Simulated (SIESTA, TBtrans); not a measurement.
# Green-function transport: 5 atomic layers of AlAs(001), As-terminated, between Pd(100) leads (relaxed at zero bias, lead layers held), part 3 of 3

Which level of theory is enough for the transmission of 5 atomic layers of AlAs(001), As-terminated, between Pd(100) leads (relaxed at zero bias, lead layers held)? The current runs along the third cell vector; the first and last atoms are layers of the leads.

SIESTA 5.4.2 and TBtrans 5.4.2; PBE, numerical atomic orbitals (DZP), PseudoDojo norm-conserving files converted to PSML; other levels are named step by step (the session's first sound run).

So far. Step 3 (The electrode): SIESTA lists orbital radii in bohr. The longest on the lead's atoms, 7.50 bohr, is 3.97 Å, so two such orbitals overlap up to 7.94 Å; the nearest atoms of layers two apart are 10.05 Å apart. The projectors of the pseudopotentials let the Hamiltonian reach a little farther than the overlap. Step 4 (Self-consistent junction, 0 V, case PBE, DZP, periodic): This run is periodic; the leads' self-energies come in only at the next step.

In doubt: a PseudoDojo file used here is known to give poor structures and forces (steps 5, 6, 7), which bears on pressures, cells, forces and phonons.

## Step 5: T(E) at 0 V, case PBE, DZP, periodic

This step: PBE, numerical atomic orbitals (DZP), PseudoDojo norm-conserving files converted to PSML; Hamiltonian of the periodic cell between leads' self-energies (TBtrans 5.4.2).

With the Hamiltonian fixed, the transmission follows on an energy grid along the real axis; no further self-consistency is needed.

Contents of TBT.fdf:

```
TS.Voltage 0 eV
TBT.HS DEV.TSHS
%block TBT.k
  14 0 0 0.0
  0 14 0 0.0
  0 0 1 0.0
%endblock TBT.k
%block TBT.Contour.line
  from -1.02 eV to 1.02 eV
  delta 0.04 eV
  method mid-rule
%endblock TBT.Contour.line
TBT.T.Bulk true
TBT.DOS.Gf true
TBT.T.Eig 0
TBT.Elecs.Eta 0.0001 eV
%include DEV.fdf
```

On the command line:

```console
> OMP_NUM_THREADS=1 mpirun -n 4 tbtrans TBT.fdf > periodic.tbt0.out
```

Log:

```text
[set-up: chosen lines alone; mixer, timer, moment and ruler lines and repeats of a warning are left out throughout]
                           *  WELCOME TO TBtrans  *
reinit: Reading from file TBT.fdf
reinit: System Label: DEV
tbt: Number of transport k-points = 100
tbt: Electronic temperature (reference)             =  300.0000 K
tbt: No applied bias
tbt:           >> Electrodes <<
tbt: >> Left
tbt:   Chemical shift                               =    0.000000 eV
tbt:   Electronic temperature                       =  300.000000 K
tbt:   Electrode self-energy imaginary Eta          =  0.1000E-03 eV
tbt: >> Right
tbt:   Chemical shift                               =    0.000000 eV
tbt:   Electronic temperature                       =  300.000000 K
tbt:   Electrode self-energy imaginary Eta          =  0.1000E-03 eV
ts:              >> TBtrans contour <<
 Left principal cell is perfect!
 Right principal cell is perfect!
Region (15): [A]-device
  [ 9 -- 23 ]
  [ 1 -- 8 ]
  [ 9 -- 14 ]
  [ 24 -- 31 ]
  [ 17 -- 23 ]
Region (3): [TRI] device region
tbt: [memory] sum of electrode and sparse: 13.999 MB
tbt: Estimated file size of DEV.TBT.nc: 11.235 MB
[...]
Currents (ensure entire Fermi function window):
Left -> Right, V [V] / I [A]:  0.00000     V /  0.00000     A
Left -> Right, V [V] / P [W]:  0.00000     V /  0.00000     W
```

Wall time 8.2 min (4 MPI ranks of Arm Neoverse V1, shared host); peak memory 0.23 GiB.

This step gave:

- transmission at the Fermi level: 0.3419
- open channels of the lead: 3.163
- conductance: 0.3458 G₀
- conductance per area: 1.73e14 S/m²
- thermopower: 9.633 μV/K

One spin. Transmission against energy, zero at the Fermi level:

| energy (eV) | transmission |
| --- | --- |
| -1.000 | 0.232 |
| -0.840 | 0.286 |
| -0.720 | 0.294 |
| -0.680 | 0.273 |
| -0.520 | 0.361 |
| -0.400 | 0.392 |
| -0.280 | 0.458 |
| -0.240 | 0.427 |
| -0.080 | 0.395 |
| 0.000 | 0.342 |
| 0.080 | 0.315 |
| 0.240 | 0.259 |
| 0.400 | 0.206 |
| 0.520 | 0.227 |
| 0.560 | 0.232 |
| 0.680 | 0.191 |
| 0.840 | 0.229 |
| 1.000 | 0.288 |

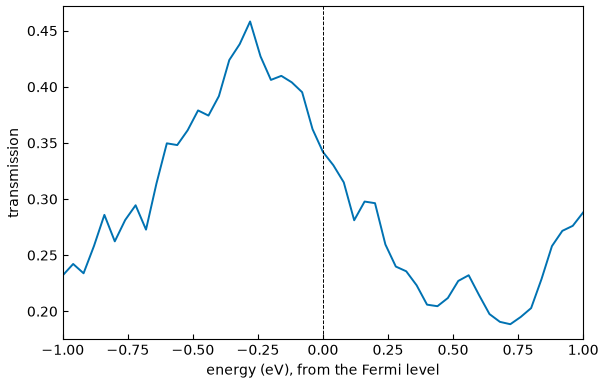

Transmission, plotted against energy.

At the mean Fermi level; k in fractions of b1, b2. Transmission by k, the first 40 of 100 rows:

| k1 | k2 | weight | t |
| --- | --- | --- | --- |
| -0.4286 | 0 | 0.0102 | 0.3403 |
| -0.3571 | 0 | 0.0102 | 0.2895 |
| -0.2857 | 0 | 0.0102 | 0.3774 |
| -0.2143 | 0 | 0.0102 | 0.2325 |
| -0.1429 | 0 | 0.0102 | 0.6268 |
| -0.07143 | 0 | 0.0102 | 0.8332 |
| 0 | 0 | 0.005102 | 0.7487 |
| 0.5 | 0 | 0.005102 | 0.3478 |
| -0.4286 | 0.07143 | 0.0102 | 0.4858 |
| -0.3571 | 0.07143 | 0.0102 | 0.3673 |
| -0.2857 | 0.07143 | 0.0102 | 0.8141 |
| -0.2143 | 0.07143 | 0.0102 | 0.6753 |
| -0.1429 | 0.07143 | 0.0102 | 0.1041 |
| -0.07143 | 0.07143 | 0.0102 | 1.025 |
| 0 | 0.07143 | 0.0102 | 0.8027 |
| 0.07143 | 0.07143 | 0.0102 | 1.025 |
| 0.1429 | 0.07143 | 0.0102 | 0.1041 |
| 0.2143 | 0.07143 | 0.0102 | 0.6753 |
| 0.2857 | 0.07143 | 0.0102 | 0.8141 |
| 0.3571 | 0.07143 | 0.0102 | 0.3673 |
| 0.4286 | 0.07143 | 0.0102 | 0.4858 |
| 0.5 | 0.07143 | 0.0102 | 0.4925 |
| -0.4286 | 0.1429 | 0.0102 | 0.2312 |
| -0.3571 | 0.1429 | 0.0102 | 0.1991 |
| -0.2857 | 0.1429 | 0.0102 | 0.3474 |
| -0.2143 | 0.1429 | 0.0102 | 0.9418 |
| -0.1429 | 0.1429 | 0.0102 | 0.7661 |
| -0.07143 | 0.1429 | 0.0102 | 0.2423 |
| 0 | 0.1429 | 0.0102 | 0.6064 |
| 0.07143 | 0.1429 | 0.0102 | 0.2423 |
| 0.1429 | 0.1429 | 0.0102 | 0.7661 |
| 0.2143 | 0.1429 | 0.0102 | 0.9418 |
| 0.2857 | 0.1429 | 0.0102 | 0.3474 |
| 0.3571 | 0.1429 | 0.0102 | 0.1991 |
| 0.4286 | 0.1429 | 0.0102 | 0.2312 |
| 0.5 | 0.1429 | 0.0102 | 0.2524 |
| -0.4286 | 0.2143 | 0.0102 | 0.007161 |
| -0.3571 | 0.2143 | 0.0102 | 0.01109 |
| -0.2857 | 0.2143 | 0.0102 | 0.2578 |
| -0.2143 | 0.2143 | 0.0102 | 0.7389 |

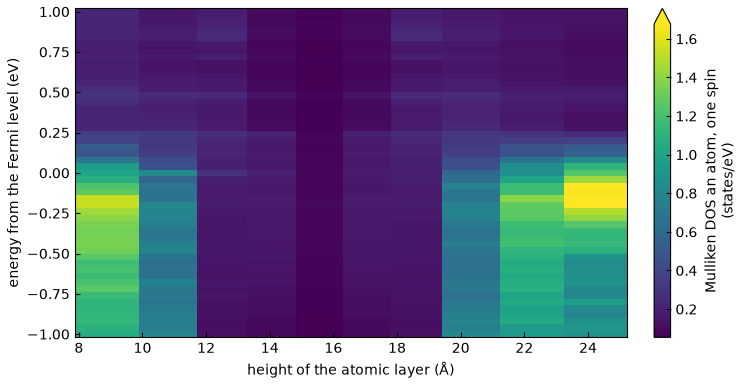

Mulliken DOS an atom, one spin over height of the atomic layer and energy from the Fermi level.

One spin. Table of open channels of the lead by energy, zero at the Fermi level:

| energy (eV) | open channels of the lead |
| --- | --- |
| -1.000 | 4.45 |
| -0.880 | 4.36 |
| -0.760 | 4.40 |
| -0.640 | 4.51 |
| -0.520 | 4.45 |
| -0.400 | 4.77 |
| -0.280 | 4.79 |
| -0.160 | 4.95 |
| -0.040 | 3.65 |
| 0.000 | 3.16 |
| 0.040 | 2.69 |
| 0.160 | 1.98 |
| 0.280 | 1.19 |
| 0.400 | 1.23 |
| 0.520 | 1.31 |
| 0.640 | 1.33 |
| 0.760 | 1.33 |
| 0.880 | 1.45 |
| 1.000 | 1.45 |

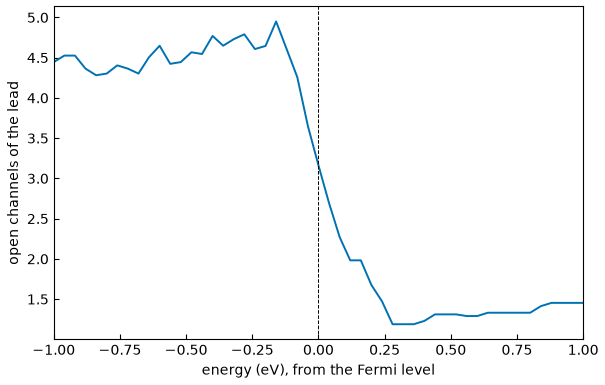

Open channels of the lead against energy.

The density of states, device has structure finer than the step of the table below, so its rows give means over 0.2 eV, whole bins alone (the curve runs from -1 to 1 eV). Peaks (eV: height): -0.16: 13.3.

One spin; device region. Table of density of states, device by energy, zero at the Fermi level; means over each step:

| energy (eV) | density of states, device (states/eV) |
| --- | --- |
| -0.8 | 9.40 |
| -0.6 | 9.59 |
| -0.4 | 10.8 |
| -0.2 | 12.4 |
| 0.0 | 9.38 |
| 0.2 | 4.32 |
| 0.4 | 2.60 |
| 0.6 | 2.15 |
| 0.8 | 2.18 |

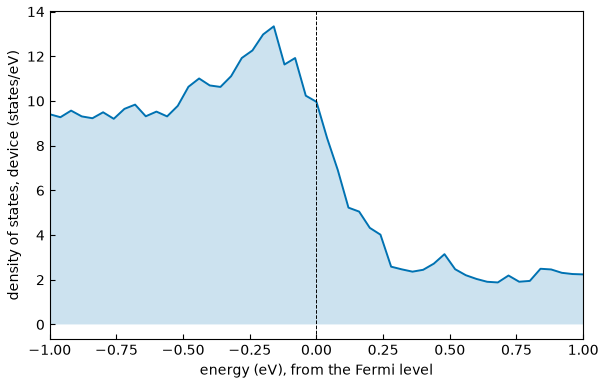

Density of states, device, plotted against energy.

The conductance is 0.346 G0. By hand: With G0 = 2e²/h = 77.48 µS, G = 0.346 × 77.48 µS = 26.8 µS, a resistance of 37.3 kΩ a cell. Mott's formula S = −(π²k²T/3e) d ln T/dE has the factor 7.33 µV/K × eV at 300 K; T(−0.05 eV) = 0.3705 and T(+0.05 eV) = 0.3263 give a slope of -1.27 per eV and S ≈ 9.31 µV/K, against 9.63 from the full integral. Per area that is a resistance of 0.00579 Ω µm², or 5.17 fΩ m² once the contact resistance of the lead's 3.189 channels (thermal mean) is taken off.

## Step 6: Self-consistent junction, 0 V, case basis SZP

This step: PBE, numerical atomic orbitals (SZP), PseudoDojo norm-conserving files converted to PSML; periodic run of the junction (SIESTA 5.4.2).

Changed here: basis SZP. A smaller basis is cheaper as a rule and a larger one more complete; the conductance shows what that is worth. The electrode was run again at this level first.

Contents of DEV.fdf:

```
SystemLabel DEV
NumberOfAtoms 31
NumberOfSpecies 3
%block ChemicalSpeciesLabel
  1 46 Pd
  2 33 As
  3 13 Al
%endblock ChemicalSpeciesLabel
LatticeConstant 1.0 Ang
%block LatticeVectors
  3.940000 0.000000 0.000000
  0.000000 3.940000 0.000000
  0.000000 0.000000 33.086943
%endblock LatticeVectors
AtomicCoordinatesFormat Ang
%block AtomicCoordinatesAndAtomicSpecies
  0.000000 0.000000 0.985000 1
  1.970000 1.970000 0.985000 1
  1.970000 0.000000 2.955000 1
  0.000000 1.970000 2.955000 1
  0.000000 0.000000 4.925000 1
  1.970000 1.970000 4.925000 1
  1.970000 0.000000 6.895000 1
  0.000000 1.970000 6.895000 1
  0.000000 0.000000 8.902348 1
  1.970000 1.970000 8.851218 1
  1.970000 0.000000 10.829542 1
  -0.000000 1.970000 10.944973 1
  0.000000 0.000000 12.523961 2
  1.970000 0.000000 14.070495 3
  1.970000 1.970000 15.559562 2
  0.000000 1.970000 17.047700 3
  0.000000 -0.000000 18.592091 2
  1.970000 0.000000 20.172213 1
  0.000000 1.970000 20.288479 1
  0.000000 0.000000 22.215865 1
  1.970000 1.970000 22.264935 1
  1.970000 -0.000000 24.226843 1
  -0.000000 1.970000 24.214857 1
  0.000000 0.000000 26.191943 1
  1.970000 1.970000 26.191943 1
  1.970000 0.000000 28.161943 1
  0.000000 1.970000 28.161943 1
  0.000000 0.000000 30.131943 1
  1.970000 1.970000 30.131943 1
  1.970000 0.000000 32.101943 1
  0.000000 1.970000 32.101943 1
%endblock AtomicCoordinatesAndAtomicSpecies
XC.Functional GGA
XC.Authors PBE
PAO.BasisSize SZP
PAO.EnergyShift 0.01 Ry
PAO.SplitNorm 0.15
Mesh.Cutoff 300 Ry
ElectronicTemperature 300 K
Spin non-polarized
MaxSCFIterations 200
SCF.MustConverge true
SCF.DM.Tolerance 0.0001
SCF.H.Tolerance 0.001 eV
SCF.Mixer.Method Pulay
SCF.Mixer.Weight 0.05
SCF.Mixer.History 10
WriteMullikenPop 1
%block kgrid.MonkhorstPack
  8 0 0 0.0
  0 8 0 0.0
  0 0 2 0.0
%endblock kgrid.MonkhorstPack
%block TS.Elecs
  Left
  Right
%endblock TS.Elecs
%block TS.Elec.Left
  HS ELEC.TSHS
  DM-init bulk
  chemical-potential Left
  semi-inf-direction -A3
  electrode-position 1
  bulk true
  Eta 0.0001 eV
  Out-of-core true
  tbt.Out-of-core false
%endblock TS.Elec.Left
%block TS.Elec.Right
  HS ELEC.TSHS
  DM-init bulk
  chemical-potential Right
  semi-inf-direction +A3
  electrode-position end -1
  bulk true
  Eta 0.0001 eV
  Out-of-core true
  tbt.Out-of-core false
%endblock TS.Elec.Right
%block TS.ChemPots
  Left
  Right
%endblock TS.ChemPots
%block TS.ChemPot.Left
  mu V/2
  contour.eq
    begin
      C-Left
      T-Left
    end
%endblock TS.ChemPot.Left
%block TS.Contour.C-Left
  part circle
  from -110.0 eV + V/2 to -10 kT + V/2
  points 40
  method g-legendre
%endblock TS.Contour.C-Left
%block TS.Contour.T-Left
  part tail
  from prev to inf
  points 10
  method g-fermi
%endblock TS.Contour.T-Left
%block TS.ChemPot.Right
  mu -V/2
  contour.eq
    begin
      C-Right
      T-Right
    end
%endblock TS.ChemPot.Right
%block TS.Contour.C-Right
  part circle
  from -110.0 eV - V/2 to -10 kT - V/2
  points 40
  method g-legendre
%endblock TS.Contour.C-Right
%block TS.Contour.T-Right
  part tail
  from prev to inf
  points 10
  method g-fermi
%endblock TS.Contour.T-Right
TS.Elecs.Neglect.Principal true
TS.Contours.Eq.Pole 2.5 eV
%block TS.Contours.nEq
  neq
%endblock TS.Contours.nEq
%block TS.Contour.nEq.neq
  part line
  from -|V|/2 - 5 kT to |V|/2 + 5 kT
  delta 0.02 eV
  method mid-rule
%endblock TS.Contour.nEq.neq
Diag.ParallelOverK true
SaveElectrostaticPotential true
DM.UseSaveDM true
SolutionMethod diagon
TS.HS.Save true
```

On the command line:

```console
> OMP_NUM_THREADS=1 mpirun -n 4 siesta DEV.fdf > szp.scf0.out
```

Log:

```text
[...]
initatomlists: Number of atoms, orbitals, and projectors:     31   398   558
siesta: k-grid: Number of k-points = 77
Attempting to read DM from file... Failed...
InitMesh: MESH = 48 x 48 x 360 = 829440
[...]
iscf     Eharris(eV)        E_KS(eV)     FreeEng(eV)     dDmax    Ef(eV) dHmax(eV)
[...]
scf:   34  -104604.860090  -104604.860089  -104604.994169  0.000009 -5.489209  0.002206
   scf:   35  -104604.860090  -104604.860089  -104604.994169  0.000017 -5.489227  0.001715
   scf:   36  -104604.860090  -104604.860090  -104604.994169  0.000012 -5.489242  0.001148
   scf:   37  -104604.860090  -104604.860090  -104604.994169  0.000023 -5.489269  0.000687
[...]
SCF Convergence by DM+H criterion
max |DM_out - DM_in|         :     0.0000230716
max |H_out - H_in|      (eV) :     0.0006871245
SCF cycle converged after 37 iterations
siesta:         Total = -104604.860090
siesta:         Fermi =      -5.489269
Job completed
```

Wall time 4.6 min (4 MPI ranks); peak memory 1.3 GiB.

This step gave:

| Item | Value |
| --- | --- |
| free energy | -104604.9942 eV |
| Fermi energy | -5.489 eV |
| orbitals | 398 |
| lead step | 0.01767 eV |

Counted from each run's Fermi level, the end layer's on-site energies lie 0.018 eV from those of the bulk electrode, a small step on average. The largest force on an atom between the electrode layers is 0.54 eV/Å.

## Step 7: Transmission at zero bias, case basis SZP

This step: PBE, numerical atomic orbitals (SZP), PseudoDojo norm-conserving files converted to PSML; Hamiltonian of the periodic cell between leads' self-energies (TBtrans 5.4.2).

TBT.fdf is that of step 5.

On the command line:

```console
> OMP_NUM_THREADS=1 mpirun -n 4 tbtrans TBT.fdf > szp.tbt0.out
```

Log:

```text
[set-up: chosen lines alone; mixer, timer, moment and ruler lines and repeats of a warning are left out throughout]
                           *  WELCOME TO TBtrans  *
reinit: Reading from file TBT.fdf
reinit: System Label: DEV
tbt: Number of transport k-points = 100
tbt: Electronic temperature (reference)             =  300.0000 K
tbt: No applied bias
tbt:           >> Electrodes <<
tbt: >> Left
tbt:   Chemical shift                               =    0.000000 eV
tbt:   Electronic temperature                       =  300.000000 K
[...]
tbt:   Electronic temperature                       =  300.000000 K
tbt:   Electrode self-energy imaginary Eta          =  0.1000E-03 eV
ts:              >> TBtrans contour <<
 Left principal cell is perfect!
 Right principal cell is perfect!
Region (15): [A]-device
  [ 9 -- 23 ]
  [ 1 -- 8 ]
  [ 9 -- 14 ]
  [ 24 -- 31 ]
  [ 17 -- 23 ]
Region (3): [TRI] device region
tbt: [memory] sum of electrode and sparse: 8.517 MB
tbt: Estimated file size of DEV.TBT.nc: 7.810 MB
[...]
Currents (ensure entire Fermi function window):
Left -> Right, V [V] / I [A]:  0.00000     V /  0.00000     A
Left -> Right, V [V] / P [W]:  0.00000     V /  0.00000     W
```

The job ended after 2.7 min (4 MPI ranks; peak memory 0.21 GiB).

This step gave:

| Quantity | Value |
| --- | --- |
| transmission at the Fermi level | 0.3193 |
| open channels of the lead | 3.078 |
| conductance | 0.3271 G₀ |
| conductance per area | 1.63e14 S/m² |

One spin. The transmission by energy, zero at the Fermi level:

| energy (eV) | transmission |
| --- | --- |
| -1.000 | 0.249 |
| -0.920 | 0.270 |
| -0.800 | 0.314 |
| -0.720 | 0.310 |
| -0.600 | 0.370 |
| -0.520 | 0.414 |
| -0.400 | 0.422 |
| -0.320 | 0.440 |
| -0.280 | 0.454 |
| -0.200 | 0.393 |
| -0.120 | 0.389 |
| 0.000 | 0.319 |
| 0.120 | 0.263 |
| 0.160 | 0.291 |
| 0.200 | 0.260 |
| 0.320 | 0.226 |
| 0.400 | 0.198 |
| 0.480 | 0.193 |
| 0.560 | 0.226 |
| 0.600 | 0.205 |
| 0.720 | 0.163 |
| 0.800 | 0.179 |
| 0.880 | 0.222 |
| 1.000 | 0.258 |

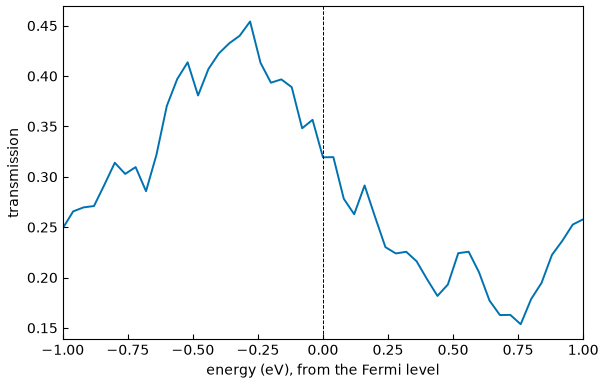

Transmission against energy.

The conductance is 0.327 G0, 5.4 % under that of the case PBE, DZP, periodic. Per area that is a resistance of 0.00612 Ω µm², or 5.47 fΩ m² once the contact resistance of the lead's 3.059 channels (thermal mean) is taken off.

## Step 8: Levels compared

This step: transmission of one junction over levels of basis, functional and code, with cost (SIESTA post-processed).

The levels are set side by side. They share one geometry, unless a row names other leads, so they differ by the settings that each row names.

Times from shared hosts. Ladder, by row:

| level | program | T at E_F, sum over listed spins | conductance (G0) | r.m.s. of T(E) from the first row | core-minutes, all zero-bias steps |
| --- | --- | --- | --- | --- | --- |
| PBE, DZP, periodic | TBtrans | 0.3419 | 0.3458 | 0 | 72.15 |
| basis SZP | TBtrans | 0.3193 | 0.3271 | 0.02498 | 30.19 |

1e-10 stands for smaller values and for energies where a level's lead has no channel. Transmission against energy, zero at the Fermi level:

| energy (eV) | PBE, DZP, periodic | basis SZP |
| --- | --- | --- |
| -1.000 | 0.232 | 0.249 |
| -0.840 | 0.286 | 0.292 |
| -0.720 | 0.294 | 0.310 |
| -0.680 | 0.273 | 0.286 |
| -0.520 | 0.361 | 0.414 |
| -0.400 | 0.392 | 0.422 |
| -0.280 | 0.458 | 0.454 |
| -0.240 | 0.427 | 0.413 |
| -0.080 | 0.395 | 0.348 |
| 0.000 | 0.342 | 0.319 |
| 0.080 | 0.315 | 0.278 |
| 0.240 | 0.259 | 0.230 |
| 0.400 | 0.206 | 0.198 |
| 0.520 | 0.227 | 0.224 |
| 0.560 | 0.232 | 0.226 |
| 0.680 | 0.191 | 0.163 |
| 0.840 | 0.229 | 0.195 |
| 1.000 | 0.288 | 0.258 |

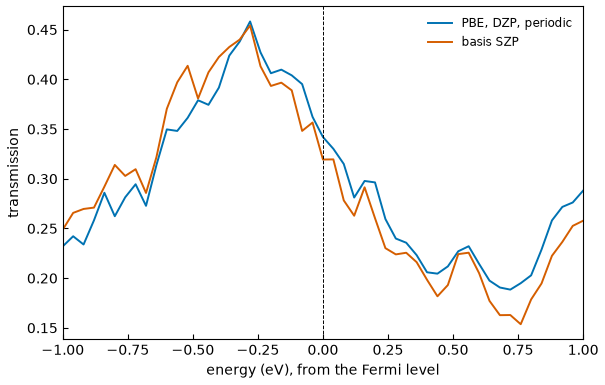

Transmission, plotted against energy.

## Step 9: What came out

```json
{
 "conductance, PBE, DZP, periodic": "0.346 G₀",
 "conductance, basis SZP": "0.327 G₀",
 "largest force component left on a free atom in the relaxation shown, at its settings": "0.0583 eV/Å"
}
```

The conductance is 0.346 G0 by PBE, DZP, periodic and spans 0.327 (basis SZP) to 0.346 G0 (PBE, DZP, periodic) over the 2 levels of the ladder counted here; side tests aren't counted. So the choice hardly matters here. In the case PBE, DZP, periodic the junction passes 11 % of what the lead's channels allow. Among rungs that give a conductance the cost spans 30 to 72 core-minutes on shared hosts, where costs within about 30 % count as alike and the number of cycles enters too; among the ladder's rungs the cheapest within 10 % of the conductance by PBE, DZP, periodic is basis SZP, a match at the Fermi level that need not hold over the whole curve. In the case basis SZP T(E) doesn't run one way near the Fermi level; it lies from 0.28 to 0.36 within 0.08 eV. The transverse mesh and the energy step were not refined, so the conductance is not shown to be converged. The barrier is strained to the lead's lattice, with one termination and registry; semilocal functionals give it too small a gap. Of the session's 8 records, 1 is not shown: repeated electrode runs and relaxations, cycles of the same form as earlier ones, some side tests of settings, or summaries that rest on unsound runs.

[Logs are printed without paths, hosts, clocks, repeated set-up lines and the standing remarks that a program may print on its own settings, such as how far it seeks lower states.]

[Hosts, paths, dates, database ids (printed as entryN), source tags and the programs' standing remarks are cut or masked in the printed files.]

[The hand estimate by Mott's formula is printed only where it lies within 25 % of the full integral.]
